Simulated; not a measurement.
## Electronic structure of C$_{3}$H$_{5}$AlO in real space

```yaml
atoms:
  - { symbol: C, position_ang: [1.0791, -1.0955, -1.3161] }
  - { symbol: C, position_ang: [0.3847, -0.3205, -0.4856] }
  - { symbol: O, position_ang: [-0.2231, -0.8323, 0.6506] }
  - { symbol: C, position_ang: [-0.9001, 0.2461, 1.3486] }
  - { symbol: Al, position_ang: [-0.2658, 1.4623, -0.0711] }
  - { symbol: H, position_ang: [1.5392, -0.6594, -2.1925] }
  - { symbol: H, position_ang: [1.2039, -2.1609, -1.1470] }
  - { symbol: H, position_ang: [-0.4950, 0.3318, 2.3613] }
  - { symbol: H, position_ang: [-1.9657, 0.0116, 1.4296] }
  - { symbol: H, position_ang: [-0.2741, 2.9656, -0.5748] }
```

Geometry: PBE0-D4/def2-TZVP.

Method: RKS PBE0-D4/def2-TZVPP.

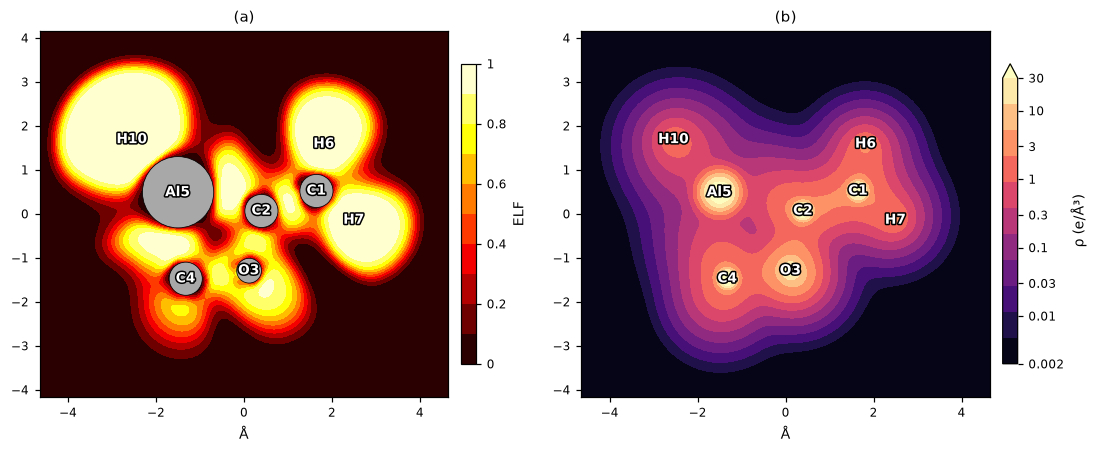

Figure 1. (a) electron localisation function; (b) total electron density on the plane of atoms C2, Al5 and H10. Grey discs cover the atomic cores in the ELF map.

Question: What do the fields say about this system?

Answer: Atoms in the plane: C, O, Al and H. C–C (1.33 Å): ρ at the midpoint is about 2.4 e/Å³; the ELF peaks at about 0.95 between the atoms: a multiple bond. C–O (1.39 Å): ρ is about 2.2 e/Å³ halfway, with its minimum of 1.9 e/Å³ about 0.5 Å from C; the ELF peaks at about 0.85 between the atoms; a polar covalent bond. C–Al (1.94 Å): ρ at the midpoint is about 0.71 e/Å³; the ELF peaks at about 0.95 between the atoms: a polar covalent bond. C–H (1.08 Å): the density is about 2 e/Å³ at the midpoint; the ELF climbs to about 1 towards the hydrogen, as it does in any bond to H: a covalent bond by its length. C–O (1.45 Å): the density is about 1.9 e/Å³ at the midpoint, with its minimum of 1.6 e/Å³ about 0.5 Å from C; the ELF peaks at about 0.90 between the atoms, as expected for a polar covalent bond. The ELF also peaks beside O3, away from the bonds: lone-pair regions.

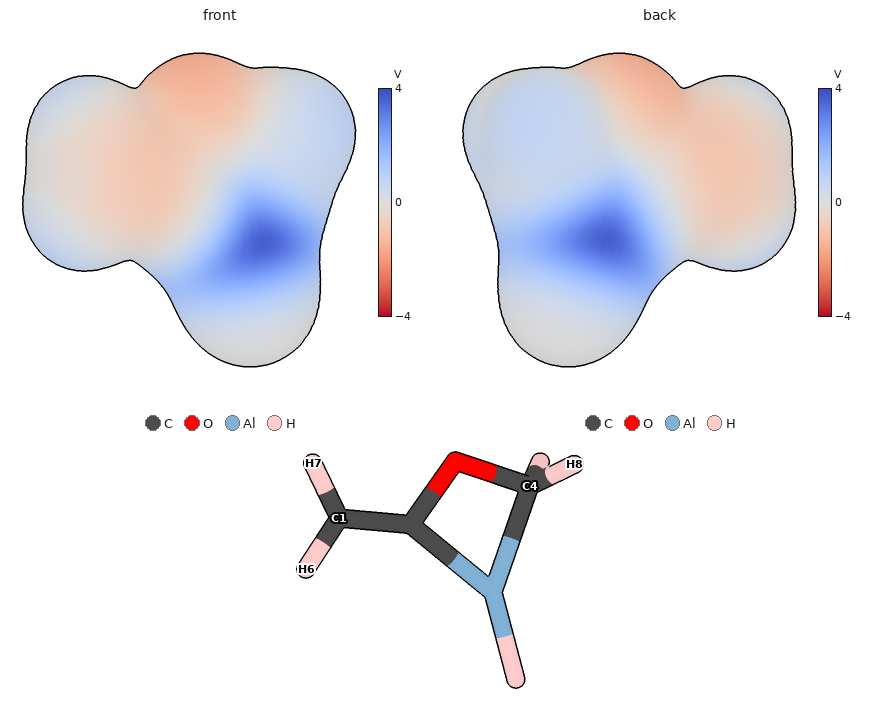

Figure 2. The electrostatic potential painted on the density surface at 0.002 e/bohr³, seen from the front and from behind; the colour scale runs from red (negative) to blue (positive). The bare structure is drawn below in the same view.

Question: Which sites attract a positive test charge, and which a negative one?

Answer: A positive charge is drawn to the negative regions and a negative charge to the positive ones. The most negative region (about −1.5 V, or −35 kcal/mol for a unit charge) lies over O3, the most positive (about +3.6 V, or +83 kcal/mol for a unit charge) over Al5. O3 is a likely acceptor of a hydrogen bond.

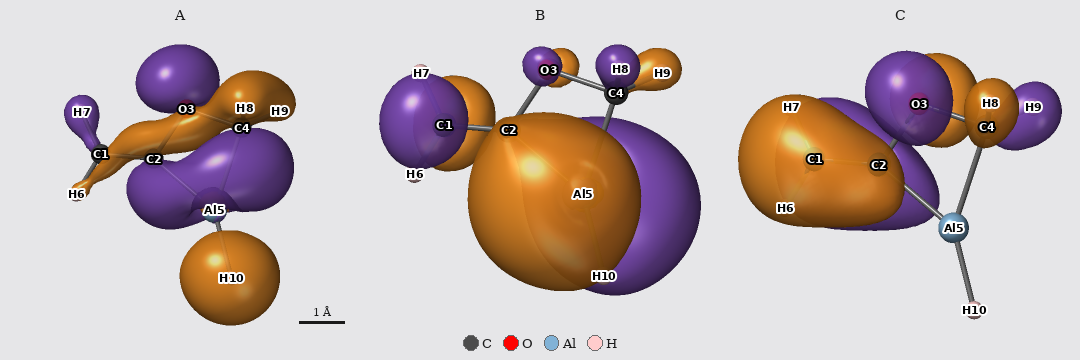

Figure 3. Three frontier orbitals at ±0.08 Å⁻³ᐟ² (orange and purple are the two phases), in no order.

Question: Which picture is the HOMO−1, the HOMO and the LUMO?

Answer: A is the HOMO−1 (−7.61 eV). Its weight (Hirshfeld) is mainly on O3 (about 30 %), C4 (about 20 %), Al5 (about 20 %), H10 (about 15 %) and C2 (about 10 %). C is the HOMO (−6.39 eV). Its weight (Hirshfeld) is mainly on C1 (about 35 %), O3 (about 30 %) and C2 (about 20 %). B is the LUMO (−1.72 eV). By Hirshfeld shares it lies mainly on Al5 (about 65 %), C1 (about 10 %) and C2 (about 5 %).

Question: What is the HOMO–LUMO gap?

Answer: 4.67 eV between the orbital energies.

The PBE0-D4/def2-TZVPP single point behind this (10 atoms in its input) took 4.8 s (wall time) on 2 threads of Arm Neoverse V1. Launch command: `dft run in.yaml --threads 2 --pin off --events-out ev --progress --plain --max-ram 4352MiB`. The host was shared with other jobs. The program was a development build.
